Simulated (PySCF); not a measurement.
C₄H₉ClOSi (SMILES C=C(OC)[C@H]([SiH3])Cl)

Input file:

```
{"job": {"xc": "CAM-B3LYP", "basis": "pcSseg-1", "solvent": "dichloromethane", "kind": "nmr", "pop": true}, "charge": 0, "multiplicity": 1}
C      0.986657    -1.675745     0.362309
C      0.217280    -0.602557     0.234483
O      0.595231     0.619876    -0.239434
C      1.931053     0.809920    -0.634586
C     -1.230812    -0.547960     0.577838
Si    -2.035096     0.967535    -0.274291
Cl    -1.401429    -0.310850     2.353520
H      0.572669    -2.585911     0.753634
H      2.030699    -1.692364     0.108876
H      2.616458     0.648500     0.203058
H      2.001847     1.843086    -0.969886
H      2.199314     0.138576    -1.456580
H     -1.717036    -1.499748     0.372170
H     -1.524088     2.194642     0.317423
H     -3.470865     0.840680    -0.010498
H     -1.779478     0.861265    -1.709447
```

Run with:

```sh
OMP_NUM_THREADS=1 python ens_run.py task.json out
```

Geometry: GFN2-xTB.

Method: CAM-B3LYP/pcSseg-1, SCF density, in a dichloromethane solvent model, non-relativistic in PySCF 2.14.0.

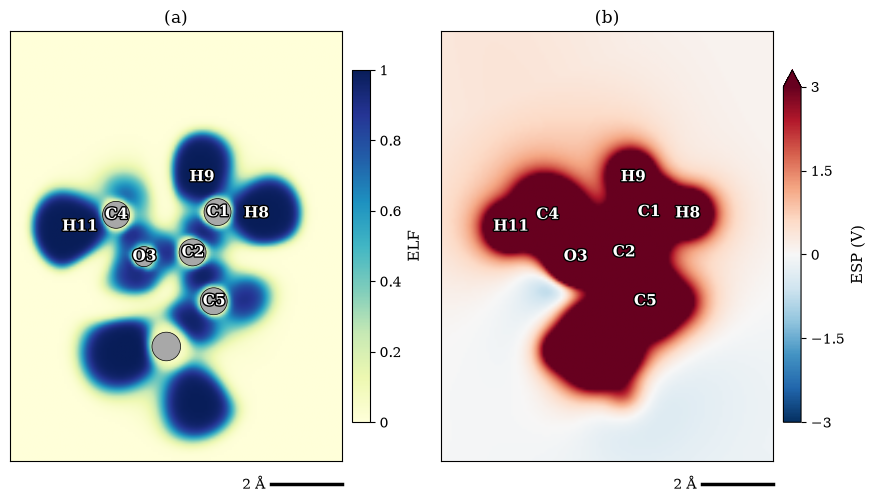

Figure 1. (a) ELF; (b) molecular electrostatic potential on the plane of atoms C1, C2 and O3. Grey discs cover the atomic cores in the ELF map.

**What does the map show?**

- Atoms in the plane: C, O and H.
- C–C (1.33 Å): the ELF peaks at about 0.90 between the atoms (a multiple bond).
- C–O (1.36 Å): the ELF peaks at about 0.90 between the atoms: a shared but strongly polarised pair.
- C–H (1.07 Å): the ELF climbs to about 1 towards the hydrogen, as it does in any bond to H: an ordinary covalent bond to hydrogen.
- C–O (1.41 Å): the ELF peaks at about 0.90 between the atoms; a polar covalent bond.
- C–C (1.49 Å): the ELF peaks at about 0.95 between the atoms; a covalent bond.
- The ELF also peaks beside O3, away from the bonds: lone-pair regions.
- In this plane, outside the dense part of the molecule, the potential is most negative (−0.7 V) near O3.

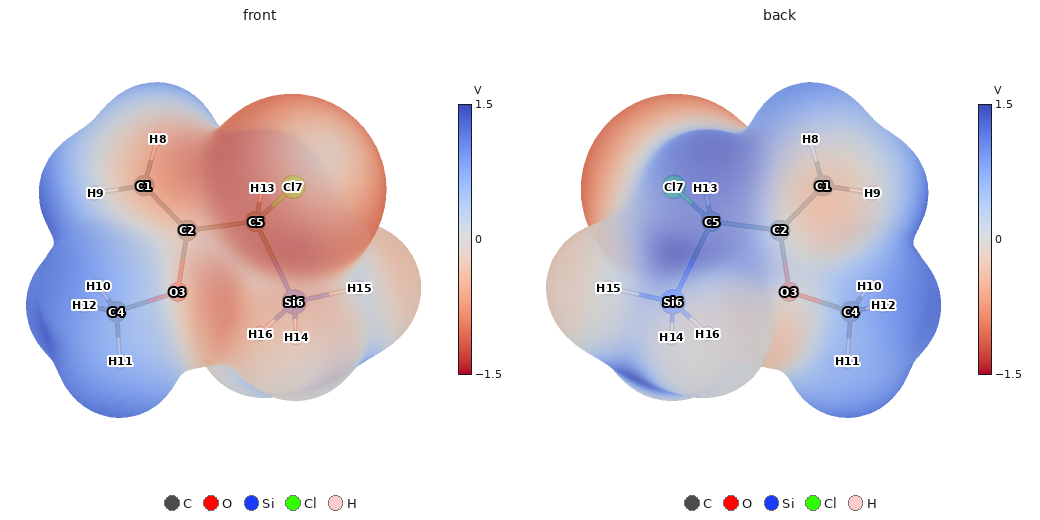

Figure 2. The molecular electrostatic potential painted on the density surface at 0.002 e/bohr³, seen from the front and from behind; red is negative and blue positive.

**Where is the surface potential most negative and most positive?**

The most negative region (about −1.0 V, or −23 kcal/mol for a unit charge) lies over Cl7, the most positive (about +1.3 V, or +30 kcal/mol for a unit charge) over C4, Si6 and H9.

The CAM-B3LYP/pcSseg-1 NMR shielding run behind this (16 atoms in its input) took 43 s of wall time on one thread of Arm Neoverse V1, with a peak memory of 1.1 GiB. The host was shared with other jobs, which can slow a run.
